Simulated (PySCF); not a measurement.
# Run report: C4H12CuP, excited-state calculation

The run: excited-state calculation of C4H12CuP (Cu(PMe3)Me), SMILES [CH3][Cu]<-[P](C)(C)C. Method and program: TDDFT wB97X-D/def2-SVPD, vertical, gas phase, core orbitals frozen in the response (PySCF 2.14.0).

The geometry comes from this level: PBE0-D3(BJ)/def2-SVP. It belongs to a series of runs on one base structure; here: anion: Me.

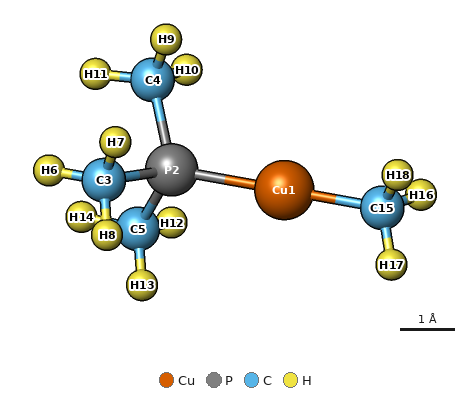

Fig. 1: The input geometry (ball-and-stick view, seen at a tilt; atoms are numbered from 1 in the order of the input). Sticks mark near contacts. Bond lengths as drawn: Cu–P 2.22 Å, C–Cu 1.93 Å, C–H 1.10 to 1.11 Å and C–P 1.83 Å.

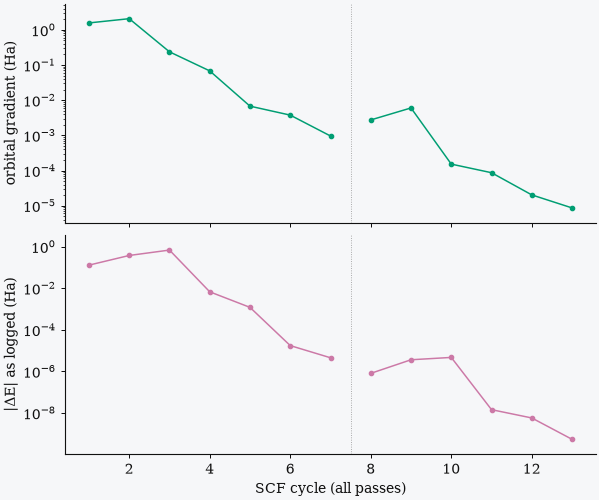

Fig. 2: Convergence of the self-consistent field: orbital gradient and size of the energy change against the SCF cycle. The dotted line marks the change from a coarse to the final integration grid. The first 7 cycles use a coarse grid, the final grid takes over at cycle 8, and the field converges after 13 cycles in all.

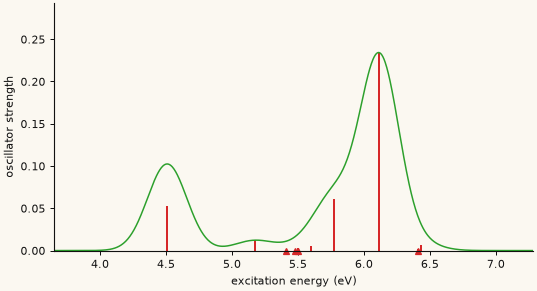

Fig. 3: Computed excitations as sticks (degenerate states added up, dark ones marked on the axis), with a Gaussian envelope of 0.35 eV full width at half maximum, scaled to the tallest. Of the 15 states the lowest lies at 4.51 eV (f = 0.052); the strongest line is at 6.12 eV, or 203 nm (f = 0.234).

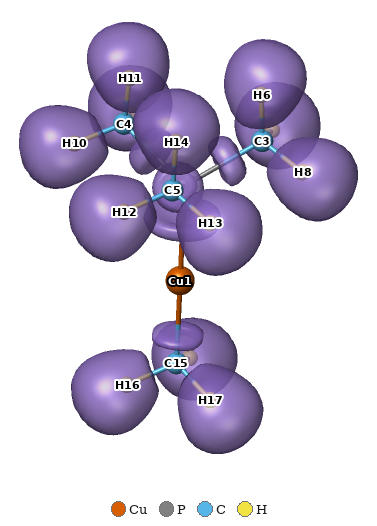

Fig. 4: Isosurface of the ELF at 0.8 (purple), seen at an oblique angle. Only the valence region is drawn (cores and ρ < 0.01 e/Å³ removed). Along the contacts the grid gives the following. C–P (1.83 Å): the ELF peaks at about 0.95 between the atoms, as expected for localised, shared-pair bonding. C–Cu (1.93 Å): the ELF peaks at about 0.90 in the valence shell of C, 0.7 Å from its nucleus, and is about 0.35 at the midpoint.

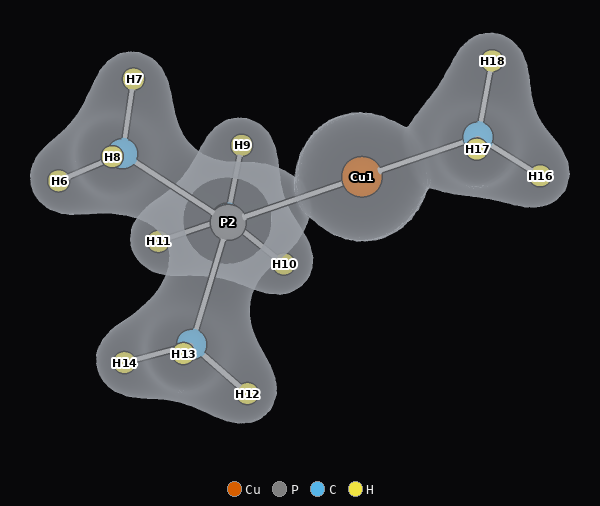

Fig. 5: Isosurface of the electron density at 0.5 e/Å³ (grey), seen at a tilt. At this value the surface is in one piece. On the grid the lowest density along these lines, outside the cores, is 1.1 e/Å³ (C–P, 1.83 Å), 0.77 e/Å³ (C–Cu, 1.93 Å), 0.58 e/Å³ (Cu–P, 2.22 Å) and 1.8 e/Å³ (C–H, 1.10 Å).

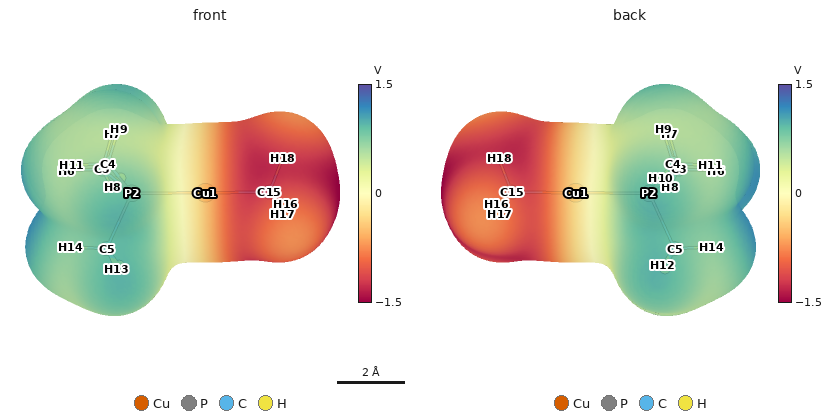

Fig. 6: The molecular electrostatic potential painted on the density surface at 0.001 e/bohr³, seen face on and from behind; the colour scale runs from red (negative) to blue (positive). A positive charge is drawn to the negative regions and a negative charge to the positive ones. Its dipole moment is 6.91 D.

The input that produced these results follows, with the program's output.

## Input file
```
{"job": {"kind": "uv", "xc": "wB97X-D", "basis": "def2-SVPD", "ip": false, "nstates": 15}, "charge": 0, "multiplicity": 1}
Cu     0.001426     0.006261    -1.701464
P     -0.007732     0.005015     0.516730
C      1.636170     0.161219     1.310985
C     -0.970144     1.342697     1.318084
C     -0.690332    -1.506656     1.293731
H      1.561771     0.133436     2.409258
H      2.100365     1.108755     1.001041
H      2.283054    -0.659715     0.968822
H     -0.576009     2.316382     0.993133
H     -2.019519     1.278716     0.994626
H     -0.921178     1.278325     2.416244
H     -1.732494    -1.641597     0.970656
H     -0.116944    -2.380094     0.951899
H     -0.652455    -1.454594     2.393063
C      0.011786     0.005917    -3.629684
H     -1.012320     0.024008    -4.044602
H      0.509789    -0.888077    -4.045684
H      0.538436     0.886922    -4.039096
```

The first line tells a small driver script what to run in PySCF; the rest is the geometry in Å.

Launch command:
```bash
OMP_NUM_THREADS=1 python <driver script> task.json out
```

## What the program printed
```
coarse grid: 64240 points
cycle   1  E = -2140.7953527305  dE =  1.280e-01  |g| = 1.572e+00  |ddm| = 6.095e+00
cycle   2  E = -2140.4220168754  dE =  3.733e-01  |g| = 2.075e+00  |ddm| = 7.278e+00
cycle   3  E = -2141.1008438360  dE = -6.788e-01  |g| = 2.369e-01  |ddm| = 5.790e+00
cycle   4  E = -2141.1075160291  dE = -6.672e-03  |g| = 6.801e-02  |ddm| = 4.147e-01
cycle   5  E = -2141.1087064733  dE = -1.190e-03  |g| = 6.760e-03  |ddm| = 1.417e-01
cycle   6  E = -2141.1087237092  dE = -1.724e-05  |g| = 3.757e-03  |ddm| = 2.855e-02
cycle   7  E = -2141.1087281850  dE = -4.476e-06  |g| = 9.581e-04  |ddm| = 1.175e-02
final grid: 134264 points
cycle   8  E = -2141.1083665485  dE = -7.967e-07  |g| = 2.741e-03  |ddm| = 1.437e-02
cycle   9  E = -2141.1083629602  dE =  3.588e-06  |g| = 6.011e-03  |ddm| = 1.375e-02
cycle  10  E = -2141.1083676143  dE = -4.654e-06  |g| = 1.520e-04  |ddm| = 9.538e-03
cycle  11  E = -2141.1083676285  dE = -1.427e-08  |g| = 8.654e-05  |ddm| = 6.248e-04
cycle  12  E = -2141.1083676342  dE = -5.694e-09  |g| = 2.025e-05  |ddm| = 4.459e-04
cycle  13  E = -2141.1083676348  dE = -5.352e-10  |g| = 8.635e-06  |ddm| = 1.724e-04
converged SCF energy = -2141.1083676348

Static polarisability (au): isotropic 103.477, principal 94.734 94.753 120.946

Singlet excitations
state   eV       nm        f      main configurations
  1   4.5065    275.1   0.05231   H->L 0.87
  2   4.5108    274.9   0.05236   H->L+1 0.87
  3   5.1714    239.7   0.01217   H->L+2 0.51, H->L+3 0.31
  4   5.4053    229.4   0.00000   H-4->L 0.27, H-5->L+1 0.25, H-5->L 0.12
  5   5.4080    229.3   0.00011   H-5->L 0.29, H-4->L+1 0.28, H-4->L 0.14
  6   5.4774    226.4   0.00001   H-2->L 0.25, H-3->L 0.20, H-2->L+1 0.18
  7   5.5015    225.4   0.00139   H-2->L+1 0.36, H-3->L 0.27, H-3->L+1 0.16
  8   5.5020    225.3   0.00133   H-3->L+1 0.35, H-2->L 0.27, H-3->L 0.16
  9   5.5953    221.6   0.00235   H-4->L+1 0.23, H-5->L 0.22, H-5->L+1 0.16
 10   5.5958    221.6   0.00256   H-5->L+1 0.24, H-4->L 0.22, H-5->L 0.16
 11   5.7679    215.0   0.03061   H-1->L 0.73
 12   5.7718    214.8   0.03061   H-1->L+1 0.73
 13   6.1164    202.7   0.23427   H-3->L+1 0.17, H-2->L 0.17, H-2->L+1 0.16
 14   6.4070    193.5   0.00137   H->L+3 0.34, H->L+2 0.31, H->L+6 0.16
 15   6.4299    192.8   0.00643   H-2->L+2 0.55, H-2->L+3 0.32

Triplet excitations (Tamm-Dancoff, eV): 4.2580 4.2627 4.9434 5.2534
```

## Summary

| quantity | value |
| --- | --- |
| outcome | converged |
| total energy | −2141.108368 hartree |
| HOMO | −7.26 eV |
| LUMO | 1.54 eV |
| dipole moment | 6.91 D |
| mean polarisability | 103.48 a.u. |
| lowest singlet excitation | 4.51 eV |
| hardware | 1 CPU thread, shared host |
| wall time | 1.9 min |
| peak memory | 1.3 GiB |

Hardware: one thread of Intel Xeon Platinum 8259CL. The machine was shared with other jobs.
